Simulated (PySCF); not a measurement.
# C₃H₉NSi: core binding energies at several levels of theory

Aim: compute the core binding energies of C₃H₉NSi (`CN[SiH]1CC1`) at several levels, and see how far they spread and what each costs.

The runs use PySCF 2.14.0, with density-fitted response routines of our own; the level of theory stands in each step. All values are computed, except where a source is named. Atoms are numbered from 0 throughout.

## (1) Starting geometry

14 atoms, charge 0, multiplicity 1; geometry from: GFN2-xTB. The atoms were then displaced at random by about 0.01 Å, so the start is not that level's minimum.

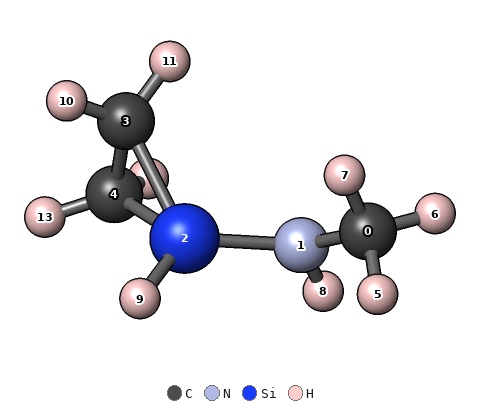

The starting geometry (carbon dark grey, nitrogen light blue, silicon blue, hydrogen pink), atoms numbered.

## (2) Optimising the geometry at PBE0-D3(BJ)/def2-SVP

What the job is given:

```
{"job": {"xc": "PBE0", "basis": "def2-SVP", "d3": "d3bj", "grid": 1, "shake": 0.01, "kind": "geom"}, "charge": 0, "multiplicity": 1}
C     -2.262330     0.038700     0.379590
N     -1.106990    -0.568100    -0.173690
Si     0.260680     0.335960    -0.654080
C      1.681400     0.503840     0.628510
C      1.906390    -0.573960    -0.457040
H     -2.934020     0.502120    -0.398740
H     -2.854470    -0.668330     0.941120
H     -1.960370     0.867260     1.043340
H     -1.343570    -1.365870    -0.708980
H      0.158540     1.372580    -1.653360
H      2.306820     1.348410     0.625140
H      1.520760     0.124040     1.642340
H      1.912080    -1.578580    -0.106830
H      2.707920    -0.353170    -1.115080
```

Run with:

```sh
> OMP_NUM_THREADS=1 python probes_run.py task.json out
```

This one command runs all jobs of the session in turn.

Standard output:

```text
step   0  E = -463.40423544  max force = 0.038366
step   1  E = -463.41270135  max force = 0.008035
step   2  E = -463.41320103  max force = 0.003550
step   3  E = -463.41330163  max force = 0.001524
step   4  E = -463.41335062  max force = 0.001195
step   5  E = -463.41337322  max force = 0.001043
step   6  E = -463.41339062  max force = 0.001004
step   7  E = -463.41340968  max force = 0.000681
step   8  E = -463.41342792  max force = 0.000656
step   9  E = -463.41343477  max force = 0.000328
optimisation converged
```

It took 48 s on 1 thread of Arm Neoverse V1, shared host; peak memory 0.51 GiB.

Relaxation path:

```csv
step,energy from step 0 (eV),largest force component (eV/Å)
0,0.0000,1.9729
1,-0.2304,0.4132
2,-0.2440,0.1825
3,-0.2467,0.0784
4,-0.2480,0.0614
5,-0.2487,0.0536
6,-0.2491,0.0516
7,-0.2496,0.0350
8,-0.2501,0.0337
9,-0.2503,0.0169
```

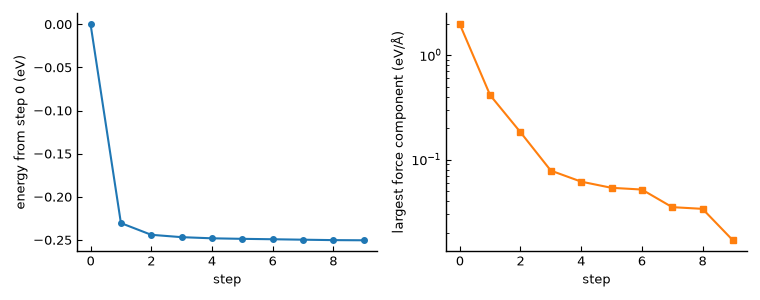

Energy and largest force along the relaxation.

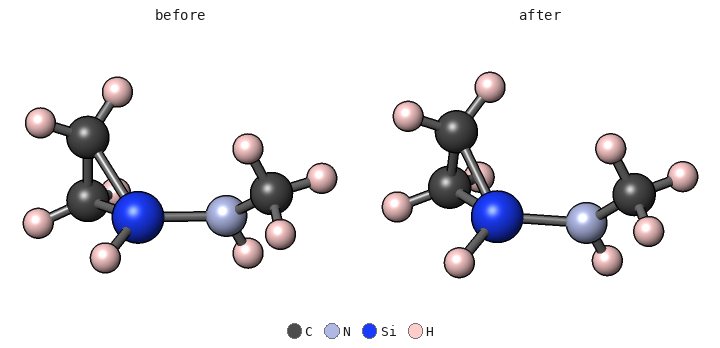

Before and after, at one scale.

Distances of close pairs at the start and the end, largest changes first:

```csv
bond,before (Å),after (Å),change (Å)
Si2–C3,1.921,1.854,-0.068
Si2–H9,1.443,1.489,+0.046
C3–H10,1.051,1.096,+0.045
Si2–C4,1.891,1.853,-0.038
C4–H13,1.060,1.096,+0.035
C4–H12,1.064,1.096,+0.032
C0–N1,1.417,1.445,+0.027
N1–H8,0.989,1.014,+0.024
```

The next job starts from the end point, and lists it.

| at the end point | value |
| --- | --- |
| point group (found at 0.08 Å tolerance) | C1 |
| rotational constants (GHz, main isotopes) | 9.247, 2.325, 2.198 |
| dipole moment (D) | 1.35 |

## (3) Core holes by ΔSCF: SCAN, X2C

What the job is given:

```
{"job": {"kind": "xps"}, "charge": 0, "multiplicity": 1}
C     -2.254085    -0.012073     0.299492
N     -1.107030    -0.566856    -0.381286
Si     0.352749     0.280825    -0.715539
C      1.524577     0.598876     0.685134
C      1.962449    -0.526677    -0.280877
H     -3.009348     0.431346    -0.377895
H     -2.764433    -0.775764     0.910831
H     -1.928954     0.781254     0.990344
H     -1.311089    -1.396089    -0.927330
H      0.360122     1.263315    -1.834354
H      2.137645     1.507194     0.690149
H      1.238767     0.281482     1.694233
H      1.948166    -1.543202     0.127792
H      2.852585    -0.332482    -0.889586
```

Level: delta-SCF UKS SCAN, pcX-2 on the ionised atom, pcseg-1 elsewhere, spin-free X2C.

Standard output:

```text
ground state, core basis on atom 0 (C), 150 functions
  cycle   1  E = -464.35057551  |g| = 6.20e-01
  cycle   2  E = -464.17638650  |g| = 9.82e-01
  cycle   3  E = -464.45046015  |g| = 7.39e-02
  cycle   4  E = -464.45211804  |g| = 3.48e-02
  cycle   5  E = -464.45241349  |g| = 1.34e-02
  cycle   6  E = -464.45245312  |g| = 5.13e-03
  cycle   7  E = -464.45246142  |g| = 1.19e-03
  cycle   8  E = -464.45246232  |g| = 4.06e-04
  E(ground) = -464.49352716 Eh
hole in C 1s of atom 0
  cycle   1  E = -453.18230419  |g| = 1.50e+00
  cycle   2  E = -451.15296773  |g| = 2.37e+00
  cycle   3  E = -453.46452129  |g| = 7.09e-01
  cycle   4  E = -453.65222865  |g| = 4.19e-01
  cycle   5  E = -453.73212079  |g| = 1.02e-01
  cycle   6  E = -453.73660900  |g| = 3.42e-02
  cycle   7  E = -453.73734345  |g| = 1.07e-02
  cycle   8  E = -453.73740179  |g| = 5.94e-03
  cycle   9  E = -453.73742408  |g| = 1.98e-03
  cycle  10  E = -453.73742887  |g| = 9.40e-04
  cycle  11  E = -453.73742878  |g| = 5.88e-04
  cycle  12  E = -453.73742935  |g| = 1.52e-04
  E(ion) = -453.77736163 Eh   <S^2> = 0.7715   hole on atom = 1.000   binding energy = 291.602 eV
ground state, core basis on atom 1 (N), 150 functions
  cycle   1  E = -464.46669641  |g| = 7.42e-02
  cycle   2  E = -464.46665372  |g| = 2.53e-02
  cycle   3  E = -464.46663102  |g| = 2.78e-02
  cycle   4  E = -464.46679220  |g| = 4.12e-03
  cycle   5  E = -464.46679511  |g| = 5.88e-04
  cycle   6  E = -464.46679461  |g| = 1.59e-04
  E(ground) = -464.50656257 Eh
hole in N 1s of atom 1
  cycle   1  E = -448.89474671  |g| = 1.87e+00
  cycle   2  E = -448.09890325  |g| = 2.15e+00
  cycle   3  E = -449.51316748  |g| = 4.55e-01
  cycle   4  E = -449.54548362  |g| = 3.06e-01
  cycle   5  E = -449.60308064  |g| = 6.45e-02
  cycle   6  E = -449.60546141  |g| = 1.02e-02
  cycle   7  E = -449.60552013  |g| = 3.61e-03
  cycle   8  E = -449.60552645  |g| = 1.37e-03
  cycle   9  E = -449.60552861  |g| = 6.43e-04
  cycle  10  E = -449.60552838  |g| = 1.79e-04
  E(ion) = -449.64374367 Eh   <S^2> = 0.7655   hole on atom = 1.000   binding energy = 404.438 eV
ground state, core basis on atom 2 (Si), 161 functions
  cycle   1  E = -464.55383227  |g| = 2.88e-01
  cycle   2  E = -464.55387743  |g| = 4.33e-02
  cycle   3  E = -464.55384594  |g| = 3.56e-02
  cycle   4  E = -464.55407691  |g| = 7.49e-03
  cycle   5  E = -464.55409315  |g| = 1.62e-03
  cycle   6  E = -464.55409138  |g| = 2.14e-04
  E(ground) = -464.55386127 Eh
hole in Si 1s of atom 2
  cycle   1  E = -395.63995104  |g| = 4.35e+00
  cycle   2  E = -395.62055259  |g| = 2.21e+00
  cycle   3  E = -396.17733359  |g| = 9.14e-01
  cycle   4  E = -396.62687047  |g| = 3.57e-01
  cycle   5  E = -396.69216166  |g| = 1.31e-01
  cycle   6  E = -396.70120319  |g| = 3.86e-02
  cycle   7  E = -396.70170681  |g| = 2.23e-02
  cycle   8  E = -396.70194188  |g| = 6.12e-03
  cycle   9  E = -396.70196076  |g| = 1.60e-03
  cycle  10  E = -396.70196205  |g| = 4.11e-04
  E(ion) = -396.70967774 Eh   <S^2> = 0.7527   hole on atom = 1.000   binding energy = 1846.134 eV
hole in Si 2p of atom 2
  cycle   1  E = -460.30003625  |g| = 1.25e+00
  cycle   2  E = -460.07250606  |g| = 1.20e+00
  cycle   3  E = -460.55250960  |g| = 3.48e-01
  cycle   4  E = -460.61827609  |g| = 1.31e-01
  cycle   5  E = -460.62663942  |g| = 5.03e-02
  cycle   6  E = -460.62800348  |g| = 9.26e-03
  cycle   7  E = -460.62801854  |g| = 7.38e-03
  cycle   8  E = -460.62804695  |g| = 1.42e-03
  cycle   9  E = -460.62804775  |g| = 3.85e-04
  E(ion) = -460.63867945 Eh   <S^2> = 0.7515   hole on atom = 1.002   binding energy = 106.538 eV
  2p3/2 = 106.310 eV   2p1/2 = 106.934 eV
ground state, core basis on atom 3 (C), 150 functions
  cycle   1  E = -464.45392204  |g| = 6.27e-02
  cycle   2  E = -464.45379117  |g| = 3.57e-02
  cycle   3  E = -464.45398041  |g| = 2.57e-02
  cycle   4  E = -464.45416235  |g| = 6.09e-03
  cycle   5  E = -464.45417344  |g| = 8.08e-04
  cycle   6  E = -464.45417388  |g| = 3.54e-04
  E(ground) = -464.49584049 Eh
hole in C 1s of atom 3
  cycle   1  E = -453.22507230  |g| = 1.51e+00
  cycle   2  E = -452.39998694  |g| = 1.91e+00
  cycle   3  E = -453.75370381  |g| = 3.58e-01
  cycle   4  E = -453.79189016  |g| = 1.92e-01
  cycle   5  E = -453.80711334  |g| = 6.84e-02
  cycle   6  E = -453.80913056  |g| = 9.56e-03
  cycle   7  E = -453.80915834  |g| = 7.71e-03
  cycle   8  E = -453.80919316  |g| = 1.82e-03
  cycle   9  E = -453.80919706  |g| = 8.41e-04
  cycle  10  E = -453.80919778  |g| = 2.93e-04
  E(ion) = -453.84953637 Eh   <S^2> = 0.7706   hole on atom = 1.000   binding energy = 289.701 eV
```

Run time: 32 s. Hardware: 1 thread of Arm Neoverse V1, shared host; peak memory 0.6 GiB.

The holes in one table. −ε is the ground-state orbital energy:

```
       hole  stands for                                        environment  ΔSCF (eV; 2p as the shell's mean)  −ε (eV)   ⟨S²⟩
  C1s on C0          C0                          methyl carbon bonded to N                             291.60    274.3  0.771
  N1s on N1          N1                        nitrogen bonded to C, Si, H                             404.44    385.6  0.766
Si1s on Si2         Si2  silicon bonded to 2 C, N, H, in a 3-membered ring                            1846.13   1793.1  0.753
Si2p on Si2         Si2  silicon bonded to 2 C, N, H, in a 3-membered ring                             106.52     95.9  0.752
  C1s on C3      C3, C4                         three-membered-ring carbon                             289.70    273.2  0.771
```

Each hole run stands for the others of its class of like atoms.

With the spin-orbit splitting: Si2 2p3/2 106.31, 2p1/2 106.93 eV. The table gives each 2p level as the mean over the whole 2p shell (two parts 2p3/2, one part 2p1/2), which differs a little from the single hole in the log.

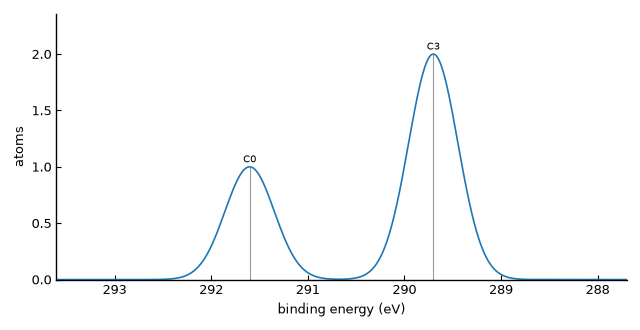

The C1s photoelectron lines, weighted by the number of atoms. Lines are broadened to a width of 0.60 eV (Gaussian).

## (4) Core holes by ΔSCF: B3LYP, X2C

Settings changed since step 3:

```diff
@@ -1,2 +1,2 @@
-{"job": {"kind": "xps"}, "charge": 0, "multiplicity": 1}
+{"job": {"kind": "xps", "xc": "B3LYP"}, "charge": 0, "multiplicity": 1}
 C     -2.254085    -0.012073     0.299492
```

Level: delta-SCF UKS B3LYP, pcX-2 on the ionised atom, pcseg-1 elsewhere, spin-free X2C.

Standard output:

```text
ground state, core basis on atom 0 (C), 150 functions
  cycle   1  E = -464.50562801  |g| = 5.16e-01
  cycle   2  E = -464.42400768  |g| = 7.53e-01
  cycle   3  E = -464.57490890  |g| = 4.40e-02
  cycle   4  E = -464.57535120  |g| = 2.07e-02
  cycle   5  E = -464.57544931  |g| = 5.45e-03
  cycle   6  E = -464.57545654  |g| = 1.36e-03
  cycle   7  E = -464.57545806  |g| = 4.14e-04
  E(ground) = -464.57518608 Eh
hole in C 1s of atom 0
  cycle   1  E = -453.30813451  |g| = 1.51e+00
  cycle   2  E = -452.10643736  |g| = 2.10e+00
  cycle   3  E = -453.73025941  |g| = 4.93e-01
  cycle   4  E = -453.79836378  |g| = 3.43e-01
  cycle   5  E = -453.85418951  |g| = 5.94e-02
  cycle   6  E = -453.85580484  |g| = 1.67e-02
  cycle   7  E = -453.85597900  |g| = 4.55e-03
  cycle   8  E = -453.85598860  |g| = 2.03e-03
  cycle   9  E = -453.85599070  |g| = 6.01e-04
  cycle  10  E = -453.85599126  |g| = 2.41e-04
  E(ion) = -453.85571004 Eh   <S^2> = 0.7605   hole on atom = 1.000   binding energy = 291.692 eV
ground state, core basis on atom 1 (N), 150 functions
  cycle   1  E = -464.58825376  |g| = 5.38e-02
  cycle   2  E = -464.58815603  |g| = 2.92e-02
  cycle   3  E = -464.58818614  |g| = 2.65e-02
  cycle   4  E = -464.58832983  |g| = 1.59e-03
  cycle   5  E = -464.58833013  |g| = 3.62e-04
  E(ground) = -464.58822017 Eh
hole in N 1s of atom 1
  cycle   1  E = -449.02689644  |g| = 1.88e+00
  cycle   2  E = -448.42213169  |g| = 2.07e+00
  cycle   3  E = -449.68071619  |g| = 3.44e-01
  cycle   4  E = -449.70793930  |g| = 1.89e-01
  cycle   5  E = -449.72800914  |g| = 4.07e-02
  cycle   6  E = -449.72885233  |g| = 5.07e-03
  cycle   7  E = -449.72886561  |g| = 1.94e-03
  cycle   8  E = -449.72886742  |g| = 6.51e-04
  cycle   9  E = -449.72886827  |g| = 2.18e-04
  E(ion) = -449.72867566 Eh   <S^2> = 0.7587   hole on atom = 1.000   binding energy = 404.349 eV
ground state, core basis on atom 2 (Si), 161 functions
  cycle   1  E = -464.64892253  |g| = 1.67e-01
  cycle   2  E = -464.64893182  |g| = 5.00e-02
  cycle   3  E = -464.64895445  |g| = 4.02e-02
  cycle   4  E = -464.64925904  |g| = 1.10e-02
  cycle   5  E = -464.64928427  |g| = 1.34e-03
  cycle   6  E = -464.64928336  |g| = 2.03e-04
  E(ground) = -464.64902996 Eh
hole in Si 1s of atom 2
  cycle   1  E = -395.77270465  |g| = 4.39e+00
  cycle   2  E = -395.96571585  |g| = 2.10e+00
  cycle   3  E = -396.52421762  |g| = 7.64e-01
  cycle   4  E = -396.80113065  |g| = 3.05e-01
  cycle   5  E = -396.84904272  |g| = 9.11e-02
  cycle   6  E = -396.85347110  |g| = 1.44e-02
  cycle   7  E = -396.85355162  |g| = 5.91e-03
  cycle   8  E = -396.85356897  |g| = 1.58e-03
  cycle   9  E = -396.85357007  |g| = 5.20e-04
  cycle  10  E = -396.85357016  |g| = 1.46e-04
  E(ion) = -396.85331365 Eh   <S^2> = 0.7520   hole on atom = 1.000   binding energy = 1844.815 eV
hole in Si 2p of atom 2
  cycle   1  E = -460.40240411  |g| = 1.24e+00
  cycle   2  E = -460.30999081  |g| = 1.10e+00
  cycle   3  E = -460.69487230  |g| = 2.60e-01
  cycle   4  E = -460.72984355  |g| = 9.77e-02
  cycle   5  E = -460.73426445  |g| = 3.33e-02
  cycle   6  E = -460.73486264  |g| = 3.11e-03
  cycle   7  E = -460.73486674  |g| = 1.22e-03
  cycle   8  E = -460.73486740  |g| = 5.25e-04
  cycle   9  E = -460.73486783  |g| = 2.76e-04
  E(ion) = -460.73462077 Eh   <S^2> = 0.7520   hole on atom = 1.002   binding energy = 106.516 eV
  2p3/2 = 106.324 eV   2p1/2 = 106.943 eV
ground state, core basis on atom 3 (C), 150 functions
  cycle   1  E = -464.57649718  |g| = 4.54e-02
  cycle   2  E = -464.57649514  |g| = 2.22e-02
  cycle   3  E = -464.57657516  |g| = 1.47e-02
  cycle   4  E = -464.57662532  |g| = 3.73e-03
  cycle   5  E = -464.57662815  |g| = 3.90e-04
  E(ground) = -464.57656952 Eh
hole in C 1s of atom 3
  cycle   1  E = -453.35220289  |g| = 1.52e+00
  cycle   2  E = -452.71131075  |g| = 1.83e+00
  cycle   3  E = -453.89622271  |g| = 2.75e-01
  cycle   4  E = -453.92278674  |g| = 1.10e-01
  cycle   5  E = -453.92746817  |g| = 4.04e-02
  cycle   6  E = -453.92817498  |g| = 5.44e-03
  cycle   7  E = -453.92818919  |g| = 3.00e-03
  cycle   8  E = -453.92819538  |g| = 7.66e-04
  cycle   9  E = -453.92819623  |g| = 2.14e-04
  E(ion) = -453.92810747 Eh   <S^2> = 0.7614   hole on atom = 1.000   binding energy = 289.759 eV
```

Run time: 35 s. Hardware: 1 thread of Arm Neoverse V1, shared host; peak memory 0.61 GiB.

The holes in one table. −ε is the ground-state orbital energy:

| hole | stands for | environment | ΔSCF (eV; 2p as the shell's mean) | −ε (eV) | ⟨S²⟩ |
| --- | --- | --- | --- | --- | --- |
| C1s on C0 | C0 | methyl carbon bonded to N | 291.69 | 277.7 | 0.761 |
| N1s on N1 | N1 | nitrogen bonded to C, Si, H | 404.35 | 389.3 | 0.759 |
| Si1s on Si2 | Si2 | silicon bonded to 2 C, N, H, in a 3-membered ring | 1844.82 | 1802.6 | 0.752 |
| Si2p on Si2 | Si2 | silicon bonded to 2 C, N, H, in a 3-membered ring | 106.53 | 98.5 | 0.752 |
| C1s on C3 | C3, C4 | three-membered-ring carbon | 289.76 | 276.5 | 0.761 |

Each hole run stands for the others of its class of like atoms.

With the spin-orbit splitting: Si2 2p3/2 106.32, 2p1/2 106.94 eV. The table gives each 2p level as the mean over the whole 2p shell (two parts 2p3/2, one part 2p1/2), which differs a little from the single hole in the log.

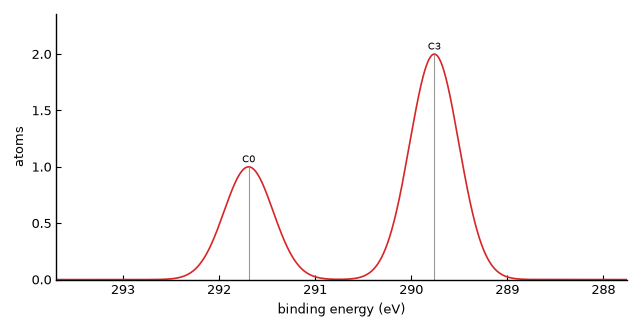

The C1s photoelectron lines, weighted by the number of atoms. Lines are broadened to a width of 0.60 eV (Gaussian).

## (5) Core holes by ΔSCF: PBE0, X2C

Settings changed since step 4:

```diff
@@ -1,2 +1,2 @@
-{"job": {"kind": "xps", "xc": "B3LYP"}, "charge": 0, "multiplicity": 1}
+{"job": {"kind": "xps", "xc": "PBE0"}, "charge": 0, "multiplicity": 1}
 C     -2.254085    -0.012073     0.299492
```

Level: delta-SCF UKS PBE0, pcX-2 on the ionised atom, pcseg-1 elsewhere, spin-free X2C.

Standard output:

```text
ground state, core basis on atom 0 (C), 150 functions
  cycle   1  E = -464.16343681  |g| = 4.36e-01
  cycle   2  E = -464.12551703  |g| = 5.77e-01
  cycle   3  E = -464.21351267  |g| = 3.46e-02
  cycle   4  E = -464.21378394  |g| = 1.53e-02
  cycle   5  E = -464.21383856  |g| = 3.98e-03
  cycle   6  E = -464.21384255  |g| = 9.82e-04
  cycle   7  E = -464.21384175  |g| = 3.20e-04
  E(ground) = -464.21369026 Eh
hole in C 1s of atom 0
  cycle   1  E = -452.96913396  |g| = 1.51e+00
  cycle   2  E = -452.22126190  |g| = 1.83e+00
  cycle   3  E = -453.43850103  |g| = 3.91e-01
  cycle   4  E = -453.48270517  |g| = 2.55e-01
  cycle   5  E = -453.51470787  |g| = 4.61e-02
  cycle   6  E = -453.51573378  |g| = 1.08e-02
  cycle   7  E = -453.51580822  |g| = 3.15e-03
  cycle   8  E = -453.51581511  |g| = 1.67e-03
  cycle   9  E = -453.51581702  |g| = 6.20e-04
  cycle  10  E = -453.51581714  |g| = 1.53e-04
  E(ion) = -453.51565093 Eh   <S^2> = 0.7638   hole on atom = 1.000   binding energy = 291.108 eV
ground state, core basis on atom 1 (N), 150 functions
  cycle   1  E = -464.22731973  |g| = 7.33e-02
  cycle   2  E = -464.22726166  |g| = 2.58e-02
  cycle   3  E = -464.22722962  |g| = 2.88e-02
  cycle   4  E = -464.22739949  |g| = 1.89e-03
  cycle   5  E = -464.22739972  |g| = 2.55e-04
  E(ground) = -464.22738238 Eh
hole in N 1s of atom 1
  cycle   1  E = -448.67978660  |g| = 1.88e+00
  cycle   2  E = -448.22122889  |g| = 1.95e+00
  cycle   3  E = -449.34233145  |g| = 3.20e-01
  cycle   4  E = -449.37014686  |g| = 1.52e-01
  cycle   5  E = -449.38292525  |g| = 3.49e-02
  cycle   6  E = -449.38354765  |g| = 4.36e-03
  cycle   7  E = -449.38355885  |g| = 1.81e-03
  cycle   8  E = -449.38356093  |g| = 6.74e-04
  cycle   9  E = -449.38356080  |g| = 2.14e-04
  E(ion) = -449.38347701 Eh   <S^2> = 0.7607   hole on atom = 1.000   binding energy = 403.923 eV
ground state, core basis on atom 2 (Si), 161 functions
  cycle   1  E = -464.28720532  |g| = 2.11e-01
  cycle   2  E = -464.28715462  |g| = 4.68e-02
  cycle   3  E = -464.28703000  |g| = 4.90e-02
  cycle   4  E = -464.28752097  |g| = 7.87e-03
  cycle   5  E = -464.28753257  |g| = 9.21e-04
  cycle   6  E = -464.28753498  |g| = 1.84e-04
  E(ground) = -464.28732946 Eh
hole in Si 1s of atom 2
  cycle   1  E = -395.44239376  |g| = 4.39e+00
  cycle   2  E = -395.77071496  |g| = 1.96e+00
  cycle   3  E = -396.26822798  |g| = 6.76e-01
  cycle   4  E = -396.48636123  |g| = 2.55e-01
  cycle   5  E = -396.52015164  |g| = 7.00e-02
  cycle   6  E = -396.52275093  |g| = 1.09e-02
  cycle   7  E = -396.52279855  |g| = 4.23e-03
  cycle   8  E = -396.52280746  |g| = 1.20e-03
  cycle   9  E = -396.52280817  |g| = 4.26e-04
  E(ion) = -396.52260397 Eh   <S^2> = 0.7521   hole on atom = 1.000   binding energy = 1843.972 eV
hole in Si 2p of atom 2
  cycle   1  E = -460.05418483  |g| = 1.23e+00
  cycle   2  E = -460.02618308  |g| = 1.01e+00
  cycle   3  E = -460.35361448  |g| = 2.33e-01
  cycle   4  E = -460.38217007  |g| = 8.07e-02
  cycle   5  E = -460.38516120  |g| = 2.79e-02
  cycle   6  E = -460.38558025  |g| = 2.49e-03
  cycle   7  E = -460.38558274  |g| = 1.07e-03
  cycle   8  E = -460.38558387  |g| = 4.60e-04
  E(ion) = -460.38538587 Eh   <S^2> = 0.7524   hole on atom = 1.002   binding energy = 106.177 eV
  2p3/2 = 105.986 eV   2p1/2 = 106.603 eV
ground state, core basis on atom 3 (C), 150 functions
  cycle   1  E = -464.21568811  |g| = 5.95e-02
  cycle   2  E = -464.21569399  |g| = 1.79e-02
  cycle   3  E = -464.21570266  |g| = 1.72e-02
  cycle   4  E = -464.21577572  |g| = 2.71e-03
  cycle   5  E = -464.21577717  |g| = 2.79e-04
  E(ground) = -464.21580781 Eh
hole in C 1s of atom 3
  cycle   1  E = -453.00977943  |g| = 1.52e+00
  cycle   2  E = -452.52012915  |g| = 1.71e+00
  cycle   3  E = -453.55574376  |g| = 2.63e-01
  cycle   4  E = -453.58165454  |g| = 8.96e-02
  cycle   5  E = -453.58476671  |g| = 3.42e-02
  cycle   6  E = -453.58528125  |g| = 4.82e-03
  cycle   7  E = -453.58529488  |g| = 2.89e-03
  cycle   8  E = -453.58530197  |g| = 8.87e-04
  cycle   9  E = -453.58530349  |g| = 2.02e-04
  E(ion) = -453.58529547 Eh   <S^2> = 0.7652   hole on atom = 1.000   binding energy = 289.271 eV
```

Run time: 34 s. Hardware: 1 thread of Arm Neoverse V1, shared host; peak memory 0.61 GiB.

Binding energies by hole, beside the orbital energy of the ground state; the difference holds orbital relaxation and, for a density functional, its self-interaction error:

```csv
hole,stands for,environment,ΔSCF (eV; 2p as the shell's mean),−ε (eV),⟨S²⟩
C1s on C0,C0,methyl carbon bonded to N,291.11,279.0,0.764
N1s on N1,N1,"nitrogen bonded to C, Si, H",403.92,391.2,0.761
Si1s on Si2,Si2,"silicon bonded to 2 C, N, H, in a 3-membered ring",1843.97,1806.3,0.752
Si2p on Si2,Si2,"silicon bonded to 2 C, N, H, in a 3-membered ring",106.19,99.2,0.752
C1s on C3,"C3, C4",three-membered-ring carbon,289.27,277.9,0.765
```

Each hole run stands for the others of its class of like atoms.

With the spin-orbit splitting: Si2 2p3/2 105.99, 2p1/2 106.60 eV. The table gives each 2p level as the mean over the whole 2p shell (two parts 2p3/2, one part 2p1/2), which differs a little from the single hole in the log.

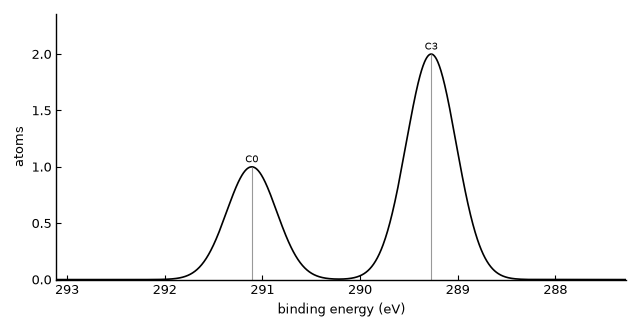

The C1s photoelectron lines, weighted by the number of atoms. Lines are broadened to a width of 0.60 eV (Gaussian).

[end of part 1 of 3]
